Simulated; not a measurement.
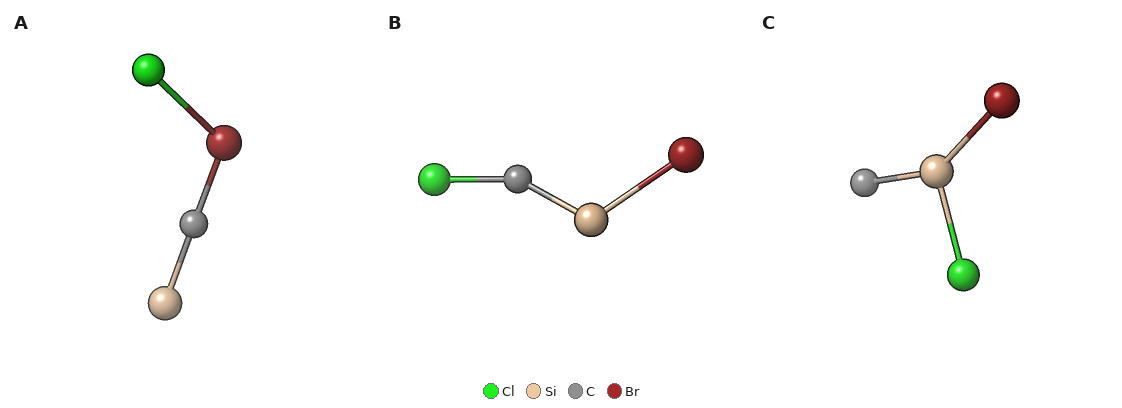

3 stationary structures of one formula. Geometries: PBE-D4/def2-SVP. Electronic energies: PBE-D4/def2-SVP, without zero-point energy. No frequency run is at hand to confirm each as a minimum.

### Which is lowest in energy, and by how much?

B is lowest (Cs); C lies 125.9 kJ/mol above it (Cs), A lies 204.6 kJ/mol above it (Cs).

Time and hardware: 3 timed runs behind this (inputs of 4 atoms) took 11 to 16 s of wall time each, on 2 threads of Arm Neoverse V1. The hosts were shared with other jobs. The program was a development build.
